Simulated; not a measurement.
# Bi₂Te₃ quintuple layer bilayer: how its atoms lie

Bi₂Te₃ quintuple layer bilayer; a = 4.294 Å in the plane. Cell and atoms were relaxed with PBEsol with D3(BJ) dispersion.

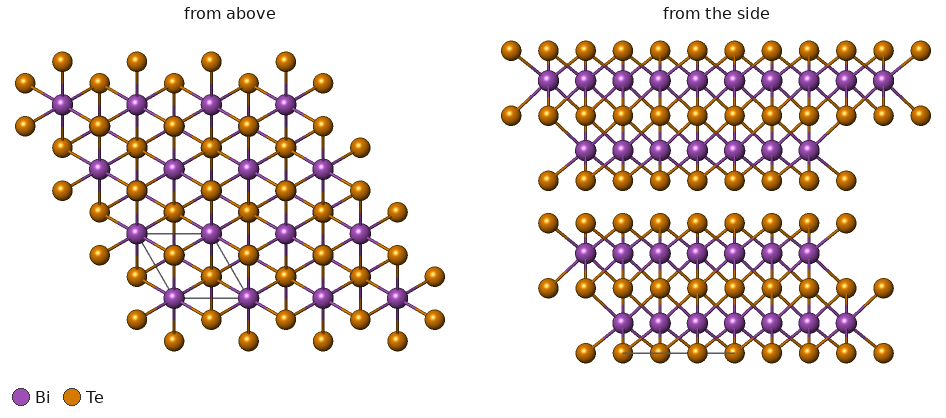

Two layers lie on one another. The gap between them, from the highest nuclei of one to the lowest of the next, measures 2.44 Å, and no bonds cross it. The closest atoms on its two sides are 3.48 Å apart. Each Bi has six Te neighbours, 3.02–3.20 Å away, at the corners of an octahedron. Seen from above, the upper and lower neighbours of Bi show at different places, turned by about 60°, which tells the octahedron from a prism.

Measured cost: 6 min on 4 threads of AMD EPYC 7R13 (Zen 3), shared host (cell relaxation, PBEsol-D3(BJ), Bi2Te3, 10 atoms, k-mesh 12×12×1, cutoff 420 eV).
